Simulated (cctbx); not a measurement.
# What bonding does to the structure factors of NaH

NaH, cubic, space group Fm3̄m (No. 225), with a = 4.808 Å. Static structure factors of the conventional cell, from a PBE density from GPAW (a 550 eV cutoff and 8 × 8 × 8 k-points), are set against those of free spherical atoms at the same places. The cell and the atoms were relaxed with PBE first. The right panel gives the relative changes of the structure factors for X-rays and for electrons, without the weakest reflections.

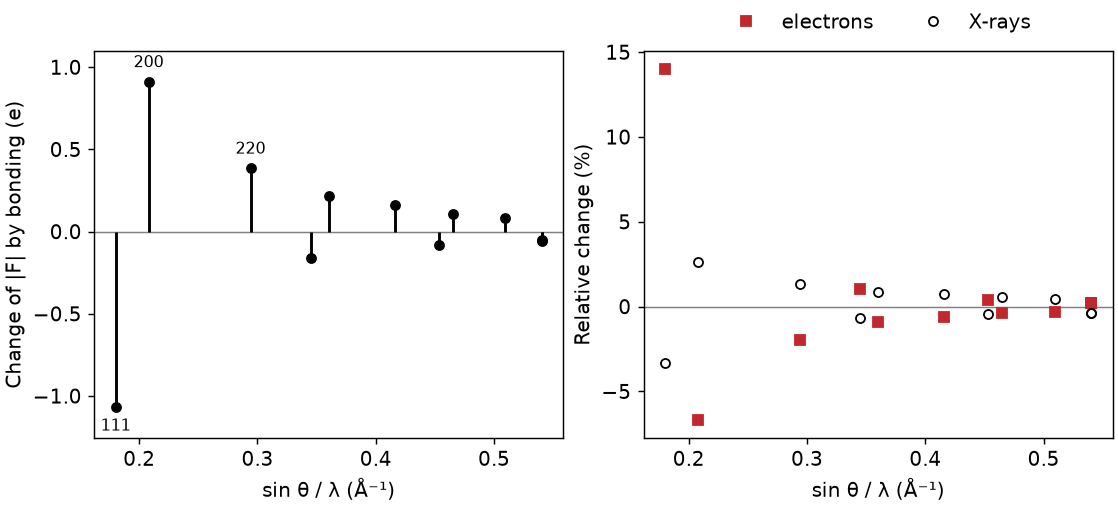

Among the reflections shown the largest change is on 111: |F| goes from 32.37 to 31.30 e, a change of −3.3 %. Past 0.34 Å⁻¹ no reflection shown changes by more than 0.22 e. Bonding rearranges the outer electrons, which are spread out and therefore scatter to small angles alone. Electrons feel the nuclei and the electrons together, and at low angles the two nearly cancel, so the same change of density weighs more: for electrons the structure factor of 111 changes by 14.0 %, for X-rays by −3.3 %.

| reflection | d (Å) | free atoms (e) | crystal (e) | change (e) |
| --- | --- | --- | --- | --- |
| 111 | 2.776 | 32.37 | 31.30 | −1.069 |
| 200 | 2.404 | 34.44 | 35.35 | 0.911 |
| 220 | 1.700 | 28.66 | 29.05 | 0.385 |
| 311 | 1.450 | 24.12 | 23.96 | −0.161 |
| 222 | 1.388 | 24.53 | 24.74 | 0.214 |
| 400 | 1.202 | 21.40 | 21.56 | 0.159 |
| 331 | 1.103 | 18.85 | 18.77 | −0.081 |
| 420 | 1.075 | 18.96 | 19.07 | 0.108 |

Values given without a source come from calculations.

Measured cost of this study's runs, whether or not they are used above (NaH), all on 1 thread of Intel Xeon at 2.80GHz (Skylake/Cascade Lake), shared host:

| program | run | level | atoms | k-mesh | cutoff | wall time |
| --- | --- | --- | --- | --- | --- | --- |
| GPAW | SCF and density | PBE | 2 | 8×8×8 | 550 eV | 13 s |
| cctbx | structure factors | – | – | – | – | 0.59 s |

Each time is that of one step. Some steps read the files of earlier runs, which need not all be listed here.
